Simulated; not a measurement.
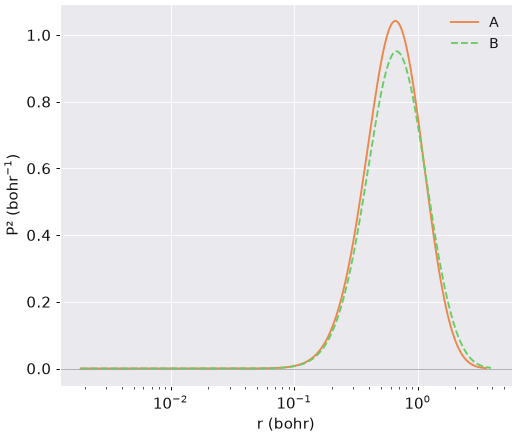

Two charge states of cobalt were computed: Co²⁺ in [Ar] 3d7 (3d: 4 up, 3 down); Co³⁺ in [Ar] 3d6 (3d: 4 up, 2 down). All numbers are computed, not measured: scalar-relativistic Kohn-Sham, r2SCAN, spin-polarised, spherical densities, finite nucleus (the in-house radial solver).

The plot shows P² of the 3d up orbital in both runs (large components where relativistic).

Assign A and B.

Answer. A is Co³⁺ in [Ar] 3d6 (3d: 4 up, 2 down) (⟨r⟩ = 0.929 bohr, eigenvalue −46.5 eV); B is Co²⁺ in [Ar] 3d7 (3d: 4 up, 3 down) (⟨r⟩ = 1.01 bohr, eigenvalue −27.7 eV). Fewer electrons screen less, so the orbital shrinks.

Run times: of two timed runs behind this, the shorter took 0.18 s of wall time and the longer 0.2 s, on one thread (processor not recorded).
